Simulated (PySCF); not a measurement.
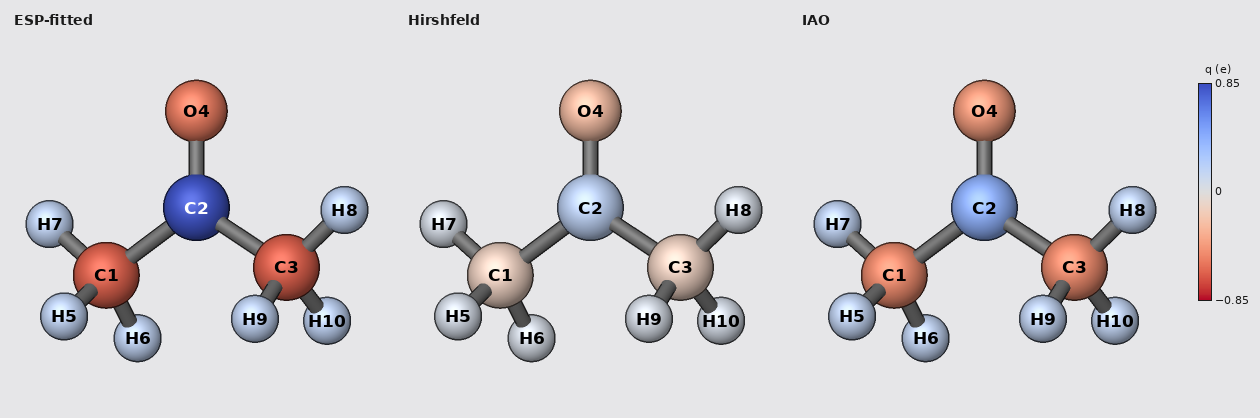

Atomic charges of one calculation by 3 schemes, on one colour scale. Computed geometry: PBE0-D3(BJ)/def2-SVP optimisation. No frequency run is at hand to confirm it as a minimum. Level of theory: PBE0/pcSseg-1 (PySCF 2.14.0).

Which scheme gives the most polar picture (largest mean size of the charges)?

The ESP-fitted charges are the largest in size here, and the Hirshfeld charges the smallest.

On which atom do the schemes disagree most?

On C2 (from 0.17 to 0.81 e).

List the charges (e), one line for each set of equivalent atoms. Atoms whose distances differ by more than 0.02 Å in this geometry are listed apart.

```csv
atom,ESP-fitted,Hirshfeld,IAO
"C1, C3",−0.63,−0.12,−0.47
C2,0.81,0.17,0.40
O4,−0.54,−0.24,−0.41
H5,0.17,0.05,0.16
H6,0.16,0.05,0.15
"H7, H8",0.16,0.05,0.16
H9,0.16,0.05,0.16
H10,0.17,0.05,0.16
```

Time and hardware: the PBE0/pcSseg-1 NMR shielding run behind this (10 atoms in its input) took 5.3 s (wall time) on one thread of Intel Xeon Platinum 8375C, with a peak memory of 0.47 GiB. The host was shared with other jobs.
